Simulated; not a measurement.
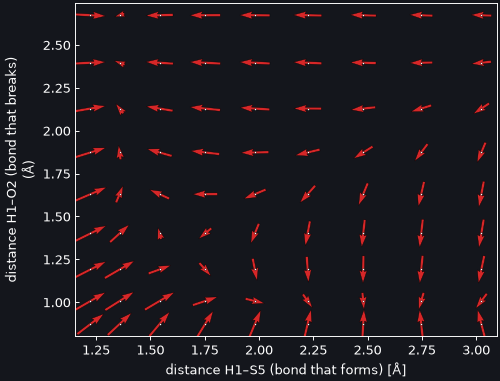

The reacting system CH₃NOS (one molecule; an intramolecular 1,3-shift). 
- The first coordinate is: distance H1–S5 (bond that forms); the second: distance H1–O2 (bond that breaks).
- Relaxed at each point: all other coordinates.
- The grid has 9 × 9 points.
- Points are written as (first, second).
- The reference is spin-restricted, so regions where a bond is pulled apart into radicals lie too high.
- Level of theory: RKS BHLYP-D4/def2-SVP.

Drawn: dots at the grid points, arrows along the force (downhill), their lengths compressed.

Q: The arrows alone are given. Where are the wells?

A: The arrows converge at about (1.35 Å, 2.55 Å); about (2.54 Å, 0.97 Å) (9 kJ/mol up) (read from the interpolated surface).

The energy map of the same scan:

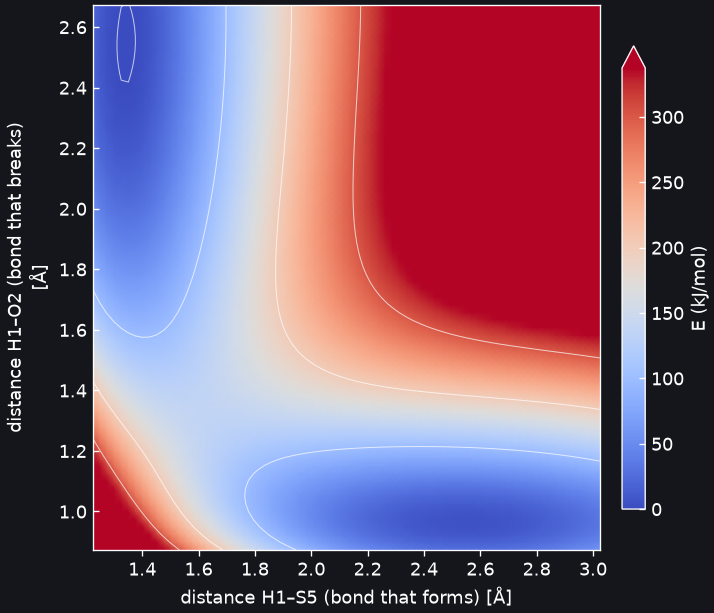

Energies are in kJ/mol, from the lowest grid point; between grid points the surface is interpolated.

Run time: the run behind this (7 atoms in its input) took 18 min of wall time on one thread of Intel Xeon Platinum 8488C (Sapphire Rapids). The host was shared, and the program was a development build.
